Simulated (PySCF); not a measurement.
## Electronic structure of C₃H₆Cl₂GeO (SMILES C[C](=O)[GeH2][CH](Cl)Cl) in real space

The calculation's input:

```
{"job": {"kind": "uv", "xc": "PBE0", "basis": "def2-SVPD", "nstates": 6, "ntriplets": 2}, "charge": 0, "multiplicity": 1}
C     -2.037137     0.569316    -0.145504
C     -1.173164    -0.370309     0.620868
O     -1.385364    -0.757771     1.735123
Ge     0.541139    -0.967666    -0.300128
C      1.984359     0.298094     0.261388
Cl     3.502540    -0.254561    -0.455660
Cl     1.564221     1.903885    -0.351532
H     -2.363006     0.073178    -1.059532
H     -1.435046     1.430845    -0.436077
H     -2.898386     0.888657     0.437332
H      0.996403    -2.329188     0.149928
H      0.548218    -0.883915    -1.805200
H      2.150834     0.399923     1.331268
```

Launched as:

```sh
OMP_NUM_THREADS=1 python probes_run.py task.json out
```

Geometry: GFN2-xTB.

These are results of PySCF, PBE0/def2-SVPD, SCF density, gas phase, not measurements.

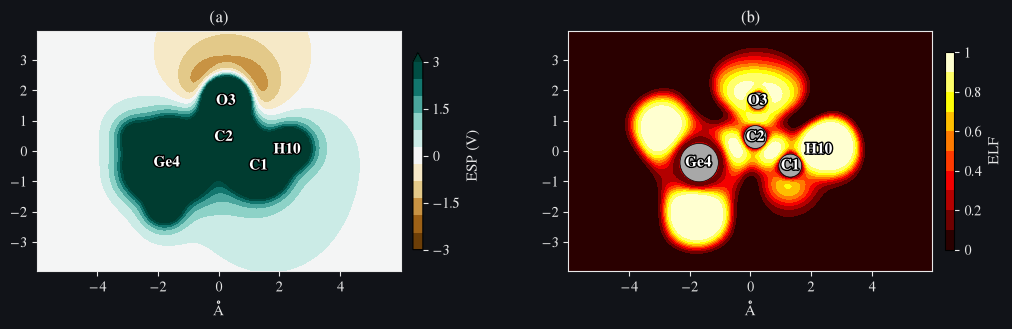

Figure 1. (a) electrostatic potential; (b) electron localisation function on the plane of atoms C1, C2 and O3. Grey discs cover the atomic cores in the ELF map.

Read the bonding off the picture.

Answer. The plane passes through C, O, Ge and H nuclei.
C–O (1.20 Å): the ELF peaks at about 0.85 between the atoms: a multiple bond.
C–C (1.49 Å): the ELF peaks at about 0.95 between the atoms; localised, covalent bonding.
C–H (1.09 Å): the ELF climbs to about 1 towards the hydrogen, as it does in any bond to H; an ordinary covalent bond to hydrogen.
The ELF also peaks beside O3, away from the bonds: lone-pair regions.
In this plane, outside the dense part of the molecule, the potential is most negative (−1.6 V) near O3.

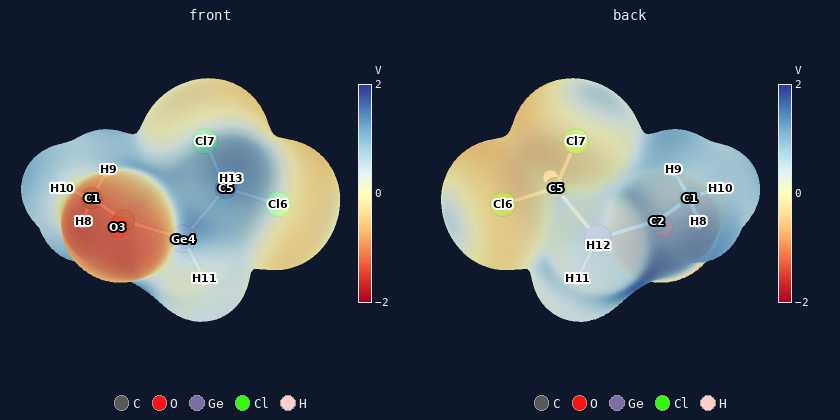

Figure 2. The molecular electrostatic potential painted on the density surface at 0.002 e/bohr³, seen from the front and from behind; red is negative and blue positive.

Which sites attract a positive test charge, and which a negative one?

Answer. A positive charge is drawn to the negative regions and a negative charge to the positive ones. The most negative region (about −1.3 V) lies over O3, the most positive (about +1.7 V) over Ge4. Cl6 shows a σ-hole: about +0.6 V at the tip opposite its bond, against about −0.3 V on its flanks. Cl7 shows a σ-hole: about +0.7 V at the tip opposite its bond, against about −0.1 V on its flanks. O3 is a likely acceptor of a hydrogen bond.

How polar is the molecule by this calculation?

Answer. Its dipole moment is 1.87 D.

Run time: the TDDFT PBE0/def2-SVPD run behind this (13 atoms in its input) took 55 s (wall time) on one thread of Intel Xeon Platinum 8259CL, with a peak memory of 0.89 GiB. The host was shared, so the time is rough.
